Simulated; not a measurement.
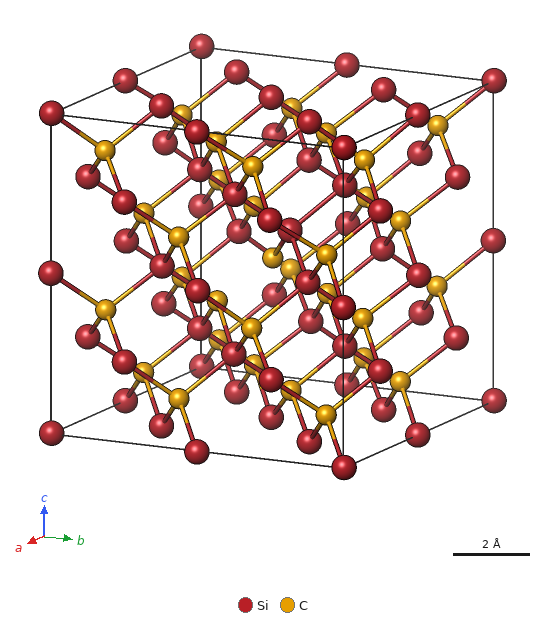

Figure 1. The structure as given in the input (ball-and-stick view of the cell of the calculation, seen at an oblique angle). An atom can appear more than once, as a periodic image.

# Geometry relaxation of Si32C32 (part 1 of 2)

Si32C32 (defect cell, 64 atoms in the cell), computed with DFT, PBEsol, PAW, plane waves.

### Input
```yaml
crystal:
  lattice:
    - [8.713706, 0.000000, 0.000000]
    - [0.000000, 8.713706, 0.000000]
    - [0.000000, 0.000000, 8.713706]
  atoms:
    - { symbol: Si, position: [0.997134, 0.000971, 0.001784] }
    - { symbol: Si, position: [0.997585, 0.998499, 0.501588] }
    - { symbol: Si, position: [0.002813, 0.500540, 0.998260] }
    - { symbol: Si, position: [0.000342, 0.501938, 0.501613] }
    - { symbol: Si, position: [0.502520, 0.999279, 0.999954] }
    - { symbol: Si, position: [0.498091, 0.000421, 0.498287] }
    - { symbol: Si, position: [0.498556, 0.496197, 0.000509] }
    - { symbol: Si, position: [0.624993, 0.625065, 0.625059] }
    - { symbol: Si, position: [0.251376, 0.251078, 0.001594] }
    - { symbol: Si, position: [0.247808, 0.257102, 0.503354] }
    - { symbol: Si, position: [0.247762, 0.751844, 0.999110] }
    - { symbol: Si, position: [0.247644, 0.747774, 0.501419] }
    - { symbol: Si, position: [0.751989, 0.250689, 0.000300] }
    - { symbol: Si, position: [0.749552, 0.251536, 0.499442] }
    - { symbol: Si, position: [0.746426, 0.753630, 0.003651] }
    - { symbol: Si, position: [0.746145, 0.748208, 0.501089] }
    - { symbol: Si, position: [0.248553, 0.000457, 0.250057] }
    - { symbol: Si, position: [0.247314, 0.004228, 0.753205] }
    - { symbol: Si, position: [0.251914, 0.504840, 0.249745] }
    - { symbol: Si, position: [0.248162, 0.496912, 0.752088] }
    - { symbol: Si, position: [0.751496, 0.998452, 0.251487] }
    - { symbol: Si, position: [0.753677, 0.000341, 0.752730] }
    - { symbol: Si, position: [0.750914, 0.497907, 0.250837] }
    - { symbol: Si, position: [0.749885, 0.500660, 0.750160] }
    - { symbol: Si, position: [0.998142, 0.250312, 0.251360] }
    - { symbol: Si, position: [0.997700, 0.249831, 0.750958] }
    - { symbol: Si, position: [0.999359, 0.752531, 0.250185] }
    - { symbol: Si, position: [0.006020, 0.751271, 0.749991] }
    - { symbol: Si, position: [0.498573, 0.251398, 0.252161] }
    - { symbol: Si, position: [0.497395, 0.251130, 0.748286] }
    - { symbol: Si, position: [0.494639, 0.745950, 0.248934] }
    - { symbol: Si, position: [0.496718, 0.746762, 0.752200] }
    - { symbol: C, position: [0.498637, 0.501354, 0.499143] }
    - { symbol: C, position: [0.121783, 0.124787, 0.123993] }
    - { symbol: C, position: [0.126246, 0.126447, 0.624361] }
    - { symbol: C, position: [0.128876, 0.623188, 0.122573] }
    - { symbol: C, position: [0.123739, 0.629426, 0.624306] }
    - { symbol: C, position: [0.624938, 0.124545, 0.127155] }
    - { symbol: C, position: [0.623643, 0.124758, 0.624770] }
    - { symbol: C, position: [0.622604, 0.627432, 0.124601] }
    - { symbol: C, position: [0.375347, 0.375245, 0.125825] }
    - { symbol: C, position: [0.376459, 0.374496, 0.621409] }
    - { symbol: C, position: [0.377164, 0.875191, 0.127203] }
    - { symbol: C, position: [0.372179, 0.873358, 0.627826] }
    - { symbol: C, position: [0.876532, 0.374125, 0.124613] }
    - { symbol: C, position: [0.873742, 0.372006, 0.628802] }
    - { symbol: C, position: [0.878711, 0.878960, 0.128188] }
    - { symbol: C, position: [0.877707, 0.880444, 0.628764] }
    - { symbol: C, position: [0.375481, 0.128654, 0.373081] }
    - { symbol: C, position: [0.371019, 0.125540, 0.878658] }
    - { symbol: C, position: [0.374973, 0.625702, 0.375802] }
    - { symbol: C, position: [0.375547, 0.621360, 0.876539] }
    - { symbol: C, position: [0.875300, 0.123353, 0.375241] }
    - { symbol: C, position: [0.878687, 0.122845, 0.873552] }
    - { symbol: C, position: [0.875716, 0.622644, 0.371305] }
    - { symbol: C, position: [0.873375, 0.625322, 0.876281] }
    - { symbol: C, position: [0.126880, 0.372244, 0.372575] }
    - { symbol: C, position: [0.124982, 0.374835, 0.875139] }
    - { symbol: C, position: [0.124403, 0.871358, 0.372034] }
    - { symbol: C, position: [0.126066, 0.875011, 0.875243] }
    - { symbol: C, position: [0.623201, 0.375512, 0.377669] }
    - { symbol: C, position: [0.625988, 0.373431, 0.874549] }
    - { symbol: C, position: [0.623226, 0.873196, 0.375948] }
    - { symbol: C, position: [0.626638, 0.880411, 0.872513] }
  symmetry: { detect: false }
kpoints:
  mp_grid: { grid: [1, 1, 1], shift: [0.25, 0.25, 0.25] }
hamiltonian:
  xc: pbesol
scf:
  occupations: { method: fermi_dirac, width: 0.01 }
relax:
  f_tol: 0.03
  max_steps: 80
  escape_saddle: false
  adjacent_minimum: "off"
output:
  forces: true
  eigenvalues: true
  populations: true
```

Machine: 1 × NVIDIA H100 80GB HBM3, 4 threads of AMD EPYC, 65 GiB of memory available, shared host.

Launch command:
```bash
dft run in.yaml --threads 4 --pin off --max-ram 61750MiB --runs-dir r --events-out ev --progress --plain --backend cuda --devices 0, --max-vram 37GiB
```

### What the program printed
```
Pseudopotentials: kind: paw
Functional definition: PBEsol
  exchange = pbesol_x
  correlation = pbesol_c
Crystal: 64 atoms, lattice volume = 661.620 Å³
Basis set: ecut = 420 eV, 13037 PW (Γ), exchange–correlation on 120×120×120 points (8 copies of the dense FFT grid, shifted against one another)
Bands: 192, of which v1, the nominal top of the filled ones, is band 128 counted from 1 (127 counted from 0)
Symmetry: 1 space group operations
k-points: 1
Non-local potential: Si, projectors of the file, l = 0: 2, l = 1: 2, l = 2: 2
Non-local potential: C, projectors of the file, l = 0: 2, l = 1: 2, l = 2: 1
PAW form: soft (Blöchl's): semilocal exchange-correlation on the pseudo side does not see the compensation charge
PAW frozen core: Si, regenerated for the run's functional, and the local potential with it (the file was generated under x = pbe(κ = 0.804, μ = 0.2195149727645171), c = pbe(β = 0.06672455060314922))
PAW frozen core: C, regenerated for the run's functional, and the local potential with it (the file was generated under x = pbe(κ = 0.804, μ = 0.2195149727645171), c = pbe(β = 0.06672455060314922))
PAW one-centre angular grid: Si, 110 points (default); XC on 64 Gauss nodes
PAW one-centre angular grid: C, 110 points (default); XC on 64 Gauss nodes
Initial density: superposition of atomic densities (neutral atoms: chi_scale 0, normalization atom), corrected by the library's trained network
Initial wavefunctions: pseudopotential atomic-orbital guess
Functional: x = pbesol(κ = 0.804, μ = 0.12345679012345678), c = pbesol(β = 0.046)
SCF iter   1: F=—  HF=-27786.919864 eV  |F-HF|=—  |Δ(HF+E_count)|=         —  Δρ=8.40e-3  dr2=5.61e-1  ethr=1.77e-3  ⟨swp⟩=6.0  Hψ=874  notcnv=0  defer=29
preconditioner: auto → Resta (q_TF=auto, 2.329 Å⁻¹)  ε∞=4.9  [insulator: Δε(μ)=1.994 eV  Ē_g=11.693 eV  σ=0.010 eV  W_gap=1.00  n_scr=146 (ndim 8)  ℏωp=23.1 eV  f_vac=0.000  D(μ)=0.00/eV (n_scr^D=0)  ε∞_Penn≈4.9]
SCF iter   2: F=—  HF=-27786.785250 eV  |F-HF|=—  |Δ(HF+E_count)|=   1.35e-1  Δρ=3.55e-3  dr2=1.03e-1  ethr=2.19e-4  ⟨swp⟩=3.0  Hψ=322  notcnv=0  defer=58
SCF iter   3: F=—  HF=-27786.757747 eV  |F-HF|=—  |Δ(HF+E_count)|=   2.75e-2  Δρ=6.93e-4  dr2=3.42e-3  ethr=4.02e-5  ⟨swp⟩=2.0  Hψ=237  notcnv=0  defer=58
SCF iter   4: F=—  HF=-27786.757518 eV  |F-HF|=—  |Δ(HF+E_count)|=   2.29e-4  Δρ=1.13e-4  dr2=6.63e-5  ethr=1.33e-6  ⟨swp⟩=2.0  Hψ=261  notcnv=0  defer=58
iter 5 did not close the SCF: its close was put off for the readings that it lacked (scf_convergence_deferred on its scf_iter line)
SCF iter   5: F=-27786.757519 eV  HF=-27786.757519 eV  |F-HF|=2.71e-7  |Δ(HF+E_count)|=   1.36e-6  Δρ=2.74e-5  dr2=4.66e-6  ethr=2.59e-8  ⟨swp⟩=2.0  Hψ=320  notcnv=0  defer=58
SCF iter   6: F=-27786.757520 eV  HF=-27786.757520 eV  |F-HF|=1.07e-7  |Δ(HF+E_count)|=   7.06e-7  Δρ=5.19e-6  dr2=2.46e-7  ethr=1.82e-9  ⟨swp⟩=11.0  Hψ=983  notcnv=0
SCF 1 converged in 6 iterations: F = -27786.757520 eV  dr2 = 2.46e-7
  greatest PAW one-centre occupation: 0.752 electrons in one spin orbital (limit 2), on the Si atom at site 7 (counted from 0), in its partial waves of l = 0
relax step   1: F+E_penalty+E_count = -27786.75751994 eV  Δ(F+E_penalty+E_count) = +0.000e0 eV  max|allowed force component| = 7.587e0 eV/Å  Δτ_max = 0.0000 Å  (6 SCF iters, dr2 threshold 2.25e-5 eV, accepted)
Initial density: handed on by an earlier stage of this run
Initial wavefunctions: those handed on with the density
iter 1 solved again at ethr=4.57e-4 eV; its pass at ethr=3.10e-3 eV (dr2=1.17e0 eV) is discarded
SCF iter   1: F=—  HF=-27792.484300 eV  |F-HF|=—  |Δ(HF+E_count)|=         —  Δρ=1.22e-2  dr2=1.16e0  ethr=4.57e-4  ⟨swp⟩=1.0  Hψ=710  notcnv=0  defer=58
preconditioner: auto → Resta (q_TF=auto, 2.329 Å⁻¹)  ε∞=4.8  [insulator: Δε(μ)=1.686 eV  Ē_g=11.788 eV  σ=0.010 eV  W_gap=1.00  n_scr=146 (ndim 8)  ℏωp=23.1 eV  f_vac=0.000  D(μ)=0.00/eV (n_scr^D=0)  ε∞_Penn≈4.8]
SCF iter   2: F=—  HF=-27792.209550 eV  |F-HF|=—  |Δ(HF+E_count)|=   2.75e-1  Δρ=5.19e-3  dr2=1.41e-1  ethr=4.52e-4  ⟨swp⟩=3.0  Hψ=238  notcnv=0  defer=58
SCF iter   3: F=—  HF=-27792.174651 eV  |F-HF|=—  |Δ(HF+E_count)|=   3.49e-2  Δρ=1.52e-3  dr2=1.08e-2  ethr=5.50e-5  ⟨swp⟩=3.0  Hψ=238  notcnv=0  defer=58
SCF iter   4: F=—  HF=-27792.174556 eV  |F-HF|=—  |Δ(HF+E_count)|=   9.50e-5  Δρ=3.89e-4  dr2=8.50e-4  ethr=4.20e-6  ⟨swp⟩=2.0  Hψ=295  notcnv=0  defer=58
SCF iter   5: F=-27792.174466 eV  HF=-27792.174498 eV  |F-HF|=3.21e-5  |Δ(HF+E_count)|=   5.87e-5  Δρ=9.77e-5  dr2=7.49e-5  ethr=3.91e-8  ⟨swp⟩=12.0  Hψ=1261  notcnv=0
SCF 2 converged in 5 iterations: F = -27792.174466 eV  dr2 = 7.49e-5
  greatest PAW one-centre occupation: 0.677 electrons in one spin orbital (limit 2), on the Si atom at site 7 (counted from 0), in its partial waves of l = 0
relax step   2: F+E_penalty+E_count = -27792.17446552 eV  Δ(F+E_penalty+E_count) = -5.417e0 eV  max|allowed force component| = 1.639e0 eV/Å  Δτ_max = 0.1922 Å  (5 SCF iters, dr2 threshold 1.00e-4 eV, accepted)
SCF iter   1: F=—  HF=-27793.263361 eV  |F-HF|=—  |Δ(HF+E_count)|=         —  Δρ=1.13e-2  dr2=1.03e0  ethr=2.65e-3  ⟨swp⟩=4.0  Hψ=454  notcnv=0  defer=60
preconditioner: auto → Resta (q_TF=auto, 2.329 Å⁻¹)  ε∞=4.8  [insulator: Δε(μ)=1.621 eV  Ē_g=11.805 eV  σ=0.010 eV  W_gap=1.00  n_scr=146 (ndim 8)  ℏωp=23.1 eV  f_vac=0.000  D(μ)=0.00/eV (n_scr^D=0)  ε∞_Penn≈4.8]
SCF iter   2: F=—  HF=-27793.005753 eV  |F-HF|=—  |Δ(HF+E_count)|=   2.58e-1  Δρ=4.46e-3  dr2=1.11e-1  ethr=4.02e-4  ⟨swp⟩=3.0  Hψ=327  notcnv=0  defer=58
SCF iter   3: F=—  HF=-27792.972861 eV  |F-HF|=—  |Δ(HF+E_count)|=   3.29e-2  Δρ=1.32e-3  dr2=8.56e-3  ethr=4.35e-5  ⟨swp⟩=2.0  Hψ=237  notcnv=0  defer=58
relax step   3: F+E_penalty+E_count = -27792.97154393 eV  Δ(F+E_penalty+E_count) = -7.971e-1 eV  max|allowed force component| = 1.288e0 eV/Å  Δτ_max = 0.1765 Å  (5 SCF iters, dr2 threshold 1.00e-4 eV, accepted)
SCF iter   1: F=—  HF=-27793.120408 eV  |F-HF|=—  |Δ(HF+E_count)|=         —  Δρ=3.19e-3  dr2=6.47e-2  ethr=3.57e-4  ⟨swp⟩=3.0  Hψ=368  notcnv=0  defer=58
preconditioner: auto → Resta (q_TF=auto, 2.329 Å⁻¹)  ε∞=4.8  [insulator: Δε(μ)=1.755 eV  Ē_g=11.800 eV  σ=0.010 eV  W_gap=1.00  n_scr=146 (ndim 8)  ℏωp=23.1 eV  f_vac=0.000  D(μ)=0.00/eV (n_scr^D=0)  ε∞_Penn≈4.8]
SCF iter   2: F=—  HF=-27793.102255 eV  |F-HF|=—  |Δ(HF+E_count)|=   1.82e-2  Δρ=1.43e-3  dr2=1.14e-2  ethr=2.53e-5  ⟨swp⟩=2.0  Hψ=230  notcnv=0  defer=58
SCF iter   3: F=—  HF=-27793.098568 eV  |F-HF|=—  |Δ(HF+E_count)|=   3.69e-3  Δρ=2.92e-4  dr2=4.54e-4  ethr=4.45e-6  ⟨swp⟩=2.0  Hψ=267  notcnv=0  defer=58
SCF iter   4: F=—  HF=-27793.098463 eV  |F-HF|=—  |Δ(HF+E_count)|=   1.04e-4  Δρ=7.98e-5  dr2=3.63e-5  ethr=1.77e-7  ⟨swp⟩=2.0  Hψ=262  notcnv=0  defer=58
SCF iter   5: F=-27793.098458 eV  HF=-27793.098459 eV  |F-HF|=9.95e-7  |Δ(HF+E_count)|=   4.05e-6  Δρ=1.47e-5  dr2=1.94e-6  ethr=1.42e-8  ⟨swp⟩=13.0  Hψ=980  notcnv=0
SCF 4 converged in 5 iterations: F = -27793.098458 eV  dr2 = 1.94e-6
  greatest PAW one-centre occupation: 0.665 electrons in one spin orbital (limit 2), on the Si atom at site 7 (counted from 0), in its partial waves of l = 0
relax step   4: F+E_penalty+E_count = -27793.09845835 eV  Δ(F+E_penalty+E_count) = -1.269e-1 eV  max|allowed force component| = 1.385e-1 eV/Å  Δτ_max = 0.0628 Å  (5 SCF iters, dr2 threshold 1.00e-4 eV, accepted)
SCF iter   1: F=—  HF=-27793.103508 eV  |F-HF|=—  |Δ(HF+E_count)|=         —  Δρ=5.92e-4  dr2=2.56e-3  ethr=1.15e-5  ⟨swp⟩=3.0  Hψ=368  notcnv=0  defer=58
preconditioner: auto → Resta (q_TF=auto, 2.329 Å⁻¹)  ε∞=4.8  [insulator: Δε(μ)=1.722 eV  Ē_g=11.797 eV  σ=0.010 eV  W_gap=1.00  n_scr=146 (ndim 8)  ℏωp=23.1 eV  f_vac=0.000  D(μ)=0.00/eV (n_scr^D=0)  ε∞_Penn≈4.8]
SCF iter   2: F=—  HF=-27793.102861 eV  |F-HF|=—  |Δ(HF+E_count)|=   6.46e-4  Δρ=2.76e-4  dr2=4.66e-4  ethr=1.00e-6  ⟨swp⟩=2.0  Hψ=222  notcnv=0  defer=58
SCF iter   3: F=—  HF=-27793.101949 eV  |F-HF|=—  |Δ(HF+E_count)|=   9.13e-4  Δρ=6.44e-5  dr2=2.25e-5  ethr=1.82e-7  ⟨swp⟩=2.0  Hψ=231  notcnv=0  defer=58
SCF iter   4: F=—  HF=-27793.101944 eV  |F-HF|=—  |Δ(HF+E_count)|=   5.18e-6  Δρ=1.63e-5  dr2=1.76e-6  ethr=8.77e-9  ⟨swp⟩=2.0  Hψ=262  notcnv=0  defer=58
SCF iter   5: F=-27793.101943 eV  HF=-27793.101943 eV  |F-HF|=3.59e-8  |Δ(HF+E_count)|=   2.42e-7  Δρ=3.43e-6  dr2=1.00e-7  ethr=4.68e-10  ⟨swp⟩=10.0  Hψ=942  notcnv=0
SCF 5 converged in 5 iterations: F = -27793.101943 eV  dr2 = 1.00e-7
relax step   5: F+E_penalty+E_count = -27793.10194331 eV  Δ(F+E_penalty+E_count) = -3.485e-3 eV  max|allowed force component| = 1.907e-2 eV/Å  Δτ_max = 0.0098 Å  (5 SCF iters, dr2 threshold 1.20e-6 eV, accepted)
iter 1 solved again at ethr=4.35e-11 eV; its pass at ethr=3.10e-3 eV (dr2=1.11e-7 eV) is discarded
SCF iter   1: F=—  HF=-27793.101825 eV  |F-HF|=—  |Δ(HF+E_count)|=         —  Δρ=3.85e-6  dr2=1.12e-7  ethr=4.35e-11  ⟨swp⟩=2.0  Hψ=574  notcnv=0
preconditioner: auto → Resta (q_TF=auto, 2.329 Å⁻¹)  ε∞=4.8  [insulator: Δε(μ)=1.721 eV  Ē_g=11.797 eV  σ=0.010 eV  W_gap=1.00  n_scr=146 (ndim 8)  ℏωp=23.1 eV  f_vac=0.000  D(μ)=0.00/eV (n_scr^D=0)  ε∞_Penn≈4.8]
SCF iter   2: F=—  HF=-27793.101943 eV  |F-HF|=—  |Δ(HF+E_count)|=   1.19e-4  Δρ=2.18e-6  dr2=3.61e-8  ethr=3.91e-11  ⟨swp⟩=3.0  Hψ=624  notcnv=0
SCF iter   3: F=-27793.101943 eV  HF=-27793.101943 eV  |F-HF|=1.79e-9  |Δ(HF+E_count)|=  9.42e-10  Δρ=9.63e-7  dr2=7.80e-9  ethr=1.41e-11  ⟨swp⟩=1.0  Hψ=459  notcnv=0
SCF 6 converged in 3 iterations: F = -27793.101943 eV  dr2 = 7.80e-9
relax step   6: F+E_penalty+E_count = -27793.10194335 eV  Δ(F+E_penalty+E_count) = -3.256e-8 eV  max|allowed force component| = 1.905e-2 eV/Å  Δτ_max = 0.0000 Å  (3 SCF iters, accepted)
```

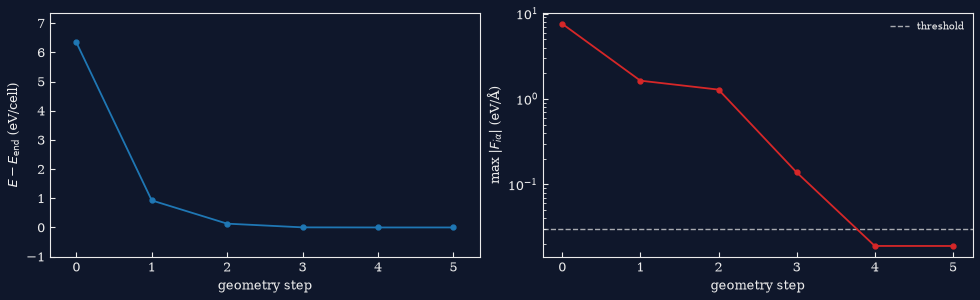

Figure 2. Progress of the relaxation, step by step (the first geometry is step 0 here and step 1 in the log).

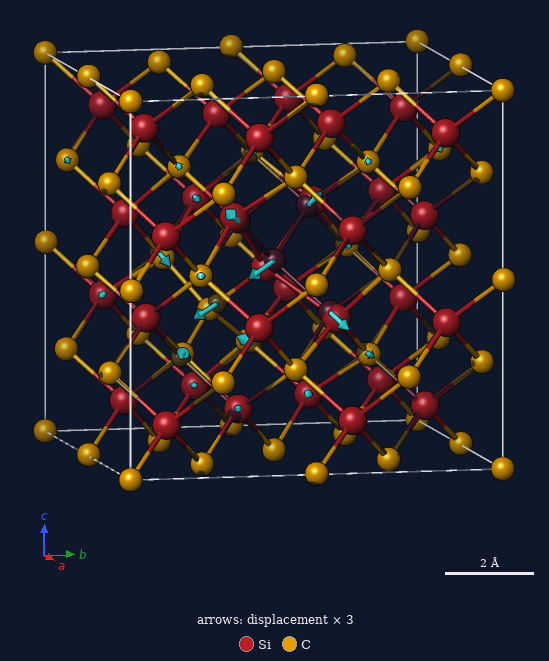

Figure 3. Start (faint) and end (solid) with the displacements as teal arrows, magnified 3 times (ball-and-stick view of the cell of the calculation (origin shifted), seen slightly off an axis). Over 5 geometry steps the energy falls by 6.344 eV per cell of the calculation. The largest force component goes from 7.6 to 0.019 eV/Å. Si8 moves most: 0.29 Å. Largest moves by element: Si 0.29 Å, C 0.25 Å. The lattice vectors keep their values. Distances before and after: Si8–Si16 1.853 → 2.193 Å, Si8–Si24 1.884 → 2.193 Å, Si8–Si32 1.898 → 2.193 Å, C33–C42 1.868 → 1.643 Å. Among the angles that change: Si16–Si8–Si32 110.6° → 102.0°, Si8–Si32–C52 110.2° → 101.8°, Si16–Si8–Si24 110.0° → 102.1°. (Atoms are counted from 1 in the order of the input.)

Cost: the run behind this (64 atoms in its input, 3 SCF iterations) took 28 s of wall time on one NVIDIA H100 GPU, with 4 threads of AMD EPYC 7R13. The machine was shared, and the program was a development build.
